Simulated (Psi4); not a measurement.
## Run report: GaH$_{3}$, single-point calculation

System: GaH$_{3}$.
Method: MP2/cc-pVQZ, RHF (Psi4 1.11).

The geometry comes from this level: PBE0-D4/def2-TZVP.

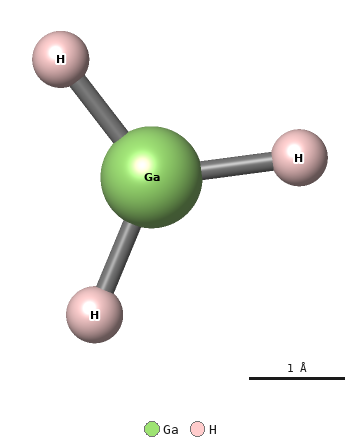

Figure 1. The structure (ball-and-stick view, seen on its broad side). Sticks mark near contacts. Bond lengths as drawn: Ga–H 1.57 Å.

**Input file (job.inp)**
```
memory 1600 mb

molecule {
  0 1
  Ga     0.02532233    -0.02815692    -0.00869274
  H      2.36669300     0.64968784     1.67750988
  H     -1.04331779    -2.79263727    -0.01833034
  H     -1.24419568     2.05734483    -1.68884824
  units au
  symmetry c1
}

set {
  puream          true
  scf_type        df
  num_frozen_docc 9
  df_basis_scf    def2-universal-jkfit
}

energy("mp2/cc-pVQZ")
```

Launch command:
```bash
psi4 job.inp job.out -n 1
```

**The program's output**
```
Psi4 1.11 release

   => Loading Basis Set <=

    Name: CC-PVQZ
    Role: ORBITAL
    Keyword: BASIS

         ---------------------------------------------------------
                                   SCF
                              RHF Reference
                        1 Threads,   1525 MiB Core
         ---------------------------------------------------------

  ==> Geometry <==

    Molecular point group: c1
    Full point group: C1

    Geometry (in Bohr), charge = 0, multiplicity = 1:

       Center              X                  Y                   Z               Mass
    ------------   -----------------  -----------------  -----------------  -----------------
         GA          -0.000044999598     0.000015882244     0.000050293585    68.925573500000
         H            2.341325670402     0.677860642244     1.686252913585     1.007825032230
         H           -1.068685119598    -2.764464467756    -0.009587306415     1.007825032230
         H           -1.269563009598     2.085517632244    -1.680105206415     1.007825032230

  Running in c1 symmetry.

  Rotational constants: A =      4.53335  B =      4.53309  C =      2.26661 [cm^-1]
  Rotational constants: A = 135906.45343  B = 135898.64251  C =  67951.31418 [MHz]
  Nuclear repulsion =   31.962558418829840

  Charge       = 0
  Multiplicity = 1
  Electrons    = 34
  Nalpha       = 17
  Nbeta        = 17

  ==> Algorithm <==

  SCF Algorithm Type is DF.
  DIIS enabled.
  MOM disabled.
  Fractional occupation disabled.
  Guess Type is SAD.
  Energy threshold   = 1.00e-08
  Density threshold  = 1.00e-08
  Integral threshold = 1.00e-12

  ==> Primary Basis <==

  Basis Set: CC-PVQZ
    Blend: CC-PVQZ
    Number of shells: 50
    Number of basis functions: 158
    Number of Cartesian functions: 189
    Spherical Harmonics?: true
    Max angular momentum: 4

   => Loading Basis Set <=

    Name: DEF2-UNIVERSAL-JKFIT
    Role: JKFIT
    Keyword: DF_BASIS_SCF

  ==> Integral Setup <==

  DFHelper Memory: AOs need 0.066 GiB; user supplied 1.118 GiB.
  SCF_SUBTYPE=INCORE selected. In-core MEM_DF algorithm will be used.
  Using in-core AOs.

  ==> MemDFJK: Density-Fitted J/K Matrices <==

    J tasked:                   Yes
    K tasked:                   Yes
    wK tasked:                   No
    Memory [MiB]:              1144
    Algorithm:                 Core
    Schwarz Cutoff:           1E-12
    Mask sparsity (%):       0.2564
    Fitting Condition:        1E-10

   => Auxiliary Basis Set <=

  Basis Set: DEF2-UNIVERSAL-JKFIT
    Blend: DEF2-UNIVERSAL-JKFIT
    Number of shells: 78
    Number of basis functions: 320
    Number of Cartesian functions: 431
    Spherical Harmonics?: true
    Max angular momentum: 5

  Minimum eigenvalue in the overlap matrix is 1.0913056148E-04.
  Reciprocal condition number of the overlap matrix is 1.8749799964E-05.
    Using symmetric orthogonalization.

  ==> Pre-Iterations <==

  SCF Guess: Superposition of Atomic Densities via on-the-fly atomic UHF (no occupation information).

   -------------------------
    Irrep   Nso     Nmo
   -------------------------
     A        158     158
   -------------------------
    Total     158     158
   -------------------------

  ==> Iterations <==

                           Total Energy        Delta E     RMS |[F,P]|

   @DF-RHF iter SAD: -1920.67987596921853   -1.92068e+03   0.00000e+00
   @DF-RHF iter   1: -1923.51669461294023   -2.83682e+00   1.60507e-02 ADIIS/DIIS
   @DF-RHF iter   2: -1923.38231680942681    1.34378e-01   1.98019e-02 ADIIS/DIIS
   @DF-RHF iter   3: -1924.99796769753948   -1.61565e+00   6.66262e-04 ADIIS/DIIS
   @DF-RHF iter   4: -1925.00485169527883   -6.88400e-03   1.46296e-04 ADIIS/DIIS
   @DF-RHF iter   5: -1925.00516330650021   -3.11611e-04   1.63317e-05 DIIS
   @DF-RHF iter   6: -1925.00516880908935   -5.50259e-06   3.04959e-06 DIIS
   @DF-RHF iter   7: -1925.00516904947108   -2.40382e-07   3.04083e-07 DIIS
   @DF-RHF iter   8: -1925.00516905246309   -2.99201e-09   4.69492e-08 DIIS
   @DF-RHF iter   9: -1925.00516905251857   -5.54792e-11   4.36934e-09 DIIS
  Energy and wave function converged.

  ==> Post-Iterations <==

    Orbital Energies [Eh]
    ---------------------

    Doubly Occupied:

       1A   -378.810671     2A    -48.163293     3A    -42.492486
       4A    -42.488792     5A    -42.488792     6A     -6.391473
       7A     -4.488249     8A     -4.480383     9A     -4.480383
      10A     -1.201234    11A     -1.196206    12A     -1.196206
      13A     -1.189617    14A     -1.189616    15A     -0.598618
      16A     -0.428541    17A     -0.428529

    Virtual:

      18A      0.023724    19A      0.093886    20A      0.093887
      21A      0.123183    22A      0.153606    23A      0.165933
      24A      0.190324    25A      0.190328    26A      0.214378
      27A      0.214378    28A      0.292491    29A      0.318103
      30A      0.318104    31A      0.424904    32A      0.470323
      33A      0.470329    34A      0.621175    35A      0.621373
      36A      0.621374    37A      0.640373    38A      0.640376
      39A      0.641553    40A      0.647458    41A      0.700174
      42A      0.702166    43A      0.702167    44A      0.761257
      45A      0.762665    46A      0.762668    47A      0.868962
      48A      0.868965    49A      0.970587    50A      1.022695
      51A      1.031647    52A      1.031662    53A      1.034320
      54A      1.034328    55A      1.221785    56A      1.324451
      57A      1.361164    58A      1.361184    59A      1.735060
      60A      1.735074    61A      1.806210    62A      1.807992
      63A      1.849128    64A      1.861708    65A      1.861715
      66A      1.862907    67A      1.988527    68A      1.988538
      69A      2.007099    70A      2.007105    71A      2.041068
      72A      2.041914    73A      2.041915    74A      2.091477
      75A      2.091481    76A      2.169599    77A      2.169602
      78A      2.185811    79A      2.198072    80A      2.246347
      81A      2.352307    82A      2.352349    83A      2.416274
      84A      2.416297    85A      2.462081    86A      2.462100
      87A      2.637817    88A      2.753598    89A      2.753615
      90A      2.775218    91A      2.857107    92A      2.873088
      93A      2.909027    94A      2.909041    95A      2.986413
      96A      3.173672    97A      3.173688    98A      3.285784
      99A      3.285837   100A      3.289845   101A      3.436585
     102A      3.436649   103A      3.465010   104A      3.486474
     105A      3.810406   106A      3.853019   107A      3.853062
     108A      5.815104   109A      5.815167   110A      6.137113
     111A      6.137117   112A      6.141861   113A      6.199274
     114A      6.213705   115A      6.213721   116A      6.277668
     117A      6.277682   118A      6.367972   119A      6.367984
     120A      6.405761   121A      6.533119   122A      6.610039
     123A      6.610069   124A      6.632474   125A      6.656153
     126A      6.742268   127A      6.742313   128A      6.867263
     129A      7.096965   130A      7.097081   131A      7.526455
     132A      7.878252   133A      7.878291   134A      7.900918
     135A      8.127132   136A      8.127154   137A      8.179614
     138A      8.216953   139A      8.216977   140A      8.267096
     141A      8.377443   142A      8.377458   143A      8.452702
     144A      8.497700   145A      8.512620   146A      8.512636
     147A      8.879751   148A      8.884788   149A      8.884820
     150A      8.905226   151A      8.905257   152A      9.032172
     153A      9.141858   154A      9.275103   155A      9.275131
     156A      9.422999   157A      9.423032   158A     10.309080

    Final Occupation by Irrep:
              A
    DOCC [    17 ]
    NA   [    17 ]
    NB   [    17 ]

  @DF-RHF Final Energy: -1925.00516905251857

   => Energetics <=

    Nuclear Repulsion Energy =             31.9625584188298397
    One-Electron Energy =               -2750.5092788704869236
    Two-Electron Energy =                 793.5415513991387115
    Total Energy =                      -1925.0051690525183403

Computation Completed

Properties will be evaluated at   0.000000,   0.000000,   0.000000 [a0]

Properties computed using the SCF density matrix

 Multipole Moments:

 ------------------------------------------------------------------------------------
     Multipole            Electronic (a.u.)      Nuclear  (a.u.)        Total (a.u.)
 ------------------------------------------------------------------------------------

 L = 1.  Multiply by 2.5417464519 to convert [e a0] to [Debye]
 Dipole X            :         -0.0026574            0.0016826           -0.0009749
 Dipole Y            :          0.0009366           -0.0005938            0.0003427
 Dipole Z            :          0.0029322           -0.0018805            0.0010517
 Magnitude           :                                                    0.0014744

 ------------------------------------------------------------------------------------

	total time  =          5 seconds =       0.08 minutes

  //>>>>>>>>>>>>>>>>>>>>>>>>>>>>>>>>>>>//
  //               DFMP2               //
  //<<<<<<<<<<<<<<<<<<<<<<<<<<<<<<<<<<<//

   => Loading Basis Set <=

    Name: (CC-PVQZ AUX)
    Role: RIFIT
    Keyword: DF_BASIS_MP2

	 --------------------------------------------------------
	                          DF-MP2
	      2nd-Order Density-Fitted Moller-Plesset Theory
	              RMP2 Wavefunction,   1 Threads

	 --------------------------------------------------------

   => Auxiliary Basis Set <=

  Basis Set: (CC-PVQZ AUX)
    Blend: CC-PVQZ-RI
    Number of shells: 91
    Number of basis functions: 391
    Number of Cartesian functions: 541
    Spherical Harmonics?: true
    Max angular momentum: 6

	 --------------------------------------------------------
	                 NBF =   158, NAUX =   391
	 --------------------------------------------------------
	   CLASS    FOCC     OCC    AOCC    AVIR     VIR    FVIR
	   PAIRS       9      17       8     141     141       0
	 --------------------------------------------------------

	-----------------------------------------------------------
	 ==================> DF-MP2 Energies <====================
	-----------------------------------------------------------
	 Reference Energy          =   -1925.0051690525185677 [Eh]
	 Singles Energy            =      -0.0000000000000000 [Eh]
	 Same-Spin Energy          =      -0.0632476901323069 [Eh]
	 Opposite-Spin Energy      =      -0.1880828540893526 [Eh]
	 Correlation Energy        =      -0.2513305442216595 [Eh]
	 Total Energy              =   -1925.2564995967402410 [Eh]
	-----------------------------------------------------------
	 ================> DF-SCS-MP2 Energies <==================
	-----------------------------------------------------------
	 SCS Same-Spin Scale       =       0.3333333333333333 [-]
	 SCS Opposite-Spin Scale   =       1.2000000000000000 [-]
	 SCS Same-Spin Energy      =      -0.0210825633774356 [Eh]
	 SCS Opposite-Spin Energy  =      -0.2256994249072231 [Eh]
	 SCS Correlation Energy    =      -0.2467819882846588 [Eh]
	 SCS Total Energy          =   -1925.2519510408033057 [Eh]
	-----------------------------------------------------------

	total time  =          1 seconds =       0.02 minutes

    Psi4 run time: 0:00:05.99
```

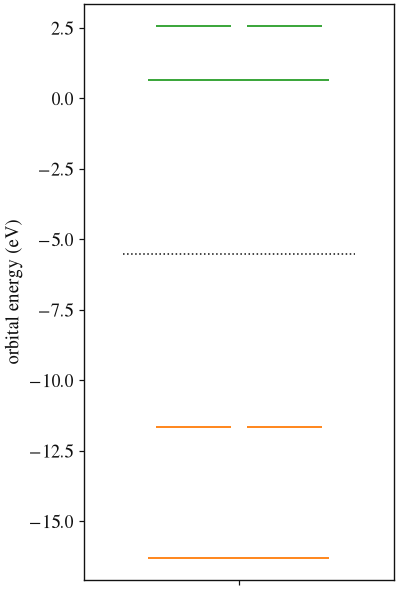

Figure 2. Orbital energies near the frontier (SCF reference); the dotted line parts filled from empty levels, and levels within 0.02 eV of each other stand side by side. Highest filled −11.66 eV, lowest empty 0.65 eV, 12.31 eV apart.

**Summary**

| quantity | value |
| --- | --- |
| outcome | converged |
| total energy | −1925.256500 hartree |
| SCF energy | −1925.005169 hartree |
| MP2 energy | −1925.256500 hartree |
| correlation energy | −0.251331 hartree |
| basis functions | 158 |
| HOMO of the SCF reference | −11.66 eV |
| LUMO of the SCF reference | 0.65 eV |
| hardware | 1 thread of Intel Xeon (Granite Rapids), 32 GiB of memory available, shared host |
| wall time | 7.2 s |
| peak memory | 0.66 GiB |
